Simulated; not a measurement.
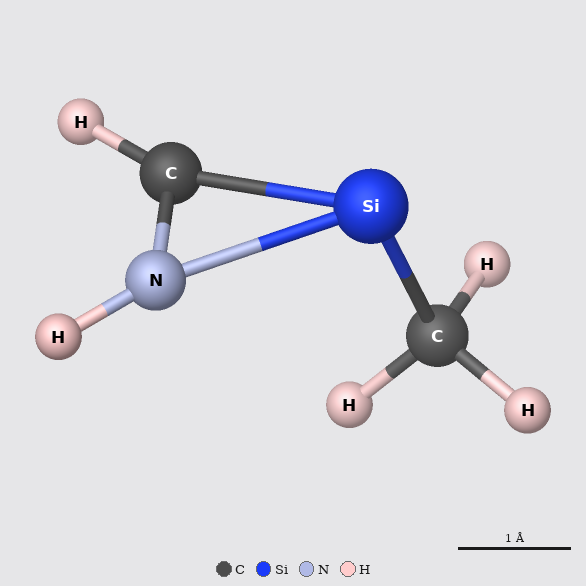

The picture shows the input geometry.

The calculation was set up as follows.

```yaml
crystal:
  periodic: [false, false, false]
  atoms:
    - {symbol: C, position_ang: [-1.186667, 0.580322, -0.354826]}
    - {symbol: Si, position_ang: [0.182051, -0.748458, -0.732506]}
    - {symbol: C, position_ang: [1.497842, -0.107340, 0.536185]}
    - {symbol: N, position_ang: [0.892813, -1.042013, 1.172833]}
    - {symbol: H, position_ang: [-1.203376, 0.967590, 0.685344]}
    - {symbol: H, position_ang: [-2.192567, 0.176054, -0.596982]}
    - {symbol: H, position_ang: [-1.019956, 1.445753, -1.036919]}
    - {symbol: H, position_ang: [2.326685, 0.522229, 0.927209]}
    - {symbol: H, position_ang: [1.060485, -1.328906, 2.150633]}
basis:
  gaussian: {orbitals: def2-TZVP}
hamiltonian: {xc: pbe0, dispersion: d4}
relax: {f_tol: 0.005, max_steps: 200}
```

It was started with:

```sh
dft run in.yaml --threads 2 --pin off --events-out ev --progress --plain --max-ram 4352MiB
```

What the program printed (its end):

```
mean field -11514.85795636 eV, -423.1632248450 hartree, gradient 2.0e-5 eV, S^2 0.000000; 1 other end points of the search recorded, 0 dependent functions left out
the calculation of the forces begins
reference -11514.85798534 eV, -423.1632259100 hartree; 19, 19 occupied and 141, 141 virtual orbitals, 1003 factors
Total energy: -11515.00943122 eV, -423.1687914435 hartree
Atom 0 at    -1.170812     0.576341    -0.343803 Å, force    -0.002543    -0.000239     0.001209 eV/Å
Atom 1 at     0.188504    -0.726913    -0.709320 Å, force     0.001836     0.002476    -0.001150 eV/Å
Atom 2 at     1.494874    -0.093847     0.537406 Å, force     0.003022    -0.001116    -0.002150 eV/Å
Atom 3 at     0.876546    -1.023985     1.138172 Å, force    -0.002655    -0.000945     0.000706 eV/Å
Atom 4 at    -1.165035     0.991332     0.667315 Å, force    -0.000491    -0.000244    -0.001175 eV/Å
Atom 5 at    -2.160075     0.153821    -0.543677 Å, force     0.000838     0.001176     0.000437 eV/Å
Atom 6 at    -1.036341     1.405342    -1.050857 Å, force     0.000625    -0.002398     0.001260 eV/Å
Atom 7 at     2.304326     0.506270     0.957852 Å, force    -0.000820    -0.000245     0.000445 eV/Å
Atom 8 at     1.025323    -1.323131     2.097883 Å, force     0.000188     0.001537     0.000418 eV/Å
Dipole moment:     0.276355     0.198212     0.629824 e Å
```

The PBE0-D4/def2-TZVP run behind this (9 atoms in its input) took 40 s on 2 threads of Arm Neoverse V2. The host was shared, and the program was a development build.
